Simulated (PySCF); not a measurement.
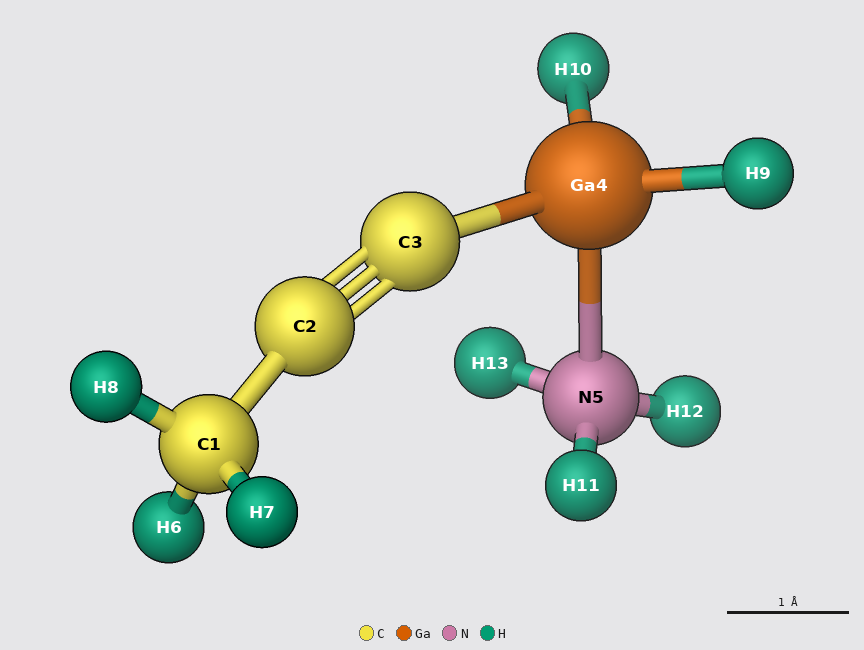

The view is orthographic, and the bar gives the scale. Geometry: a frame of a GFN2-xTB molecular-dynamics simulation, not a minimum.

Reconstruct the coordinates (Å) as seen: x to the right, y up, z towards the viewer, origin at the mean of the atomic positions.

```xyz
13
C3H8GaN
C   -1.93  -0.80   1.63
C   -1.13   0.18   0.96
C   -0.25   0.88   0.47
Ga   1.24   1.35  -0.50
N    1.25  -0.41  -1.47
H   -2.26  -1.49   0.88
H   -1.48  -1.37   2.38
H   -2.78  -0.32   2.04
H    2.64   1.45   0.13
H    1.10   2.32  -1.72
H    1.17  -1.14  -0.75
H    2.03  -0.53  -2.07
H    0.41  -0.12  -1.97
```

The PBE0/pcSseg-1 NMR shielding run behind this (13 atoms in its input) took 45 s on one thread (processor not recorded).
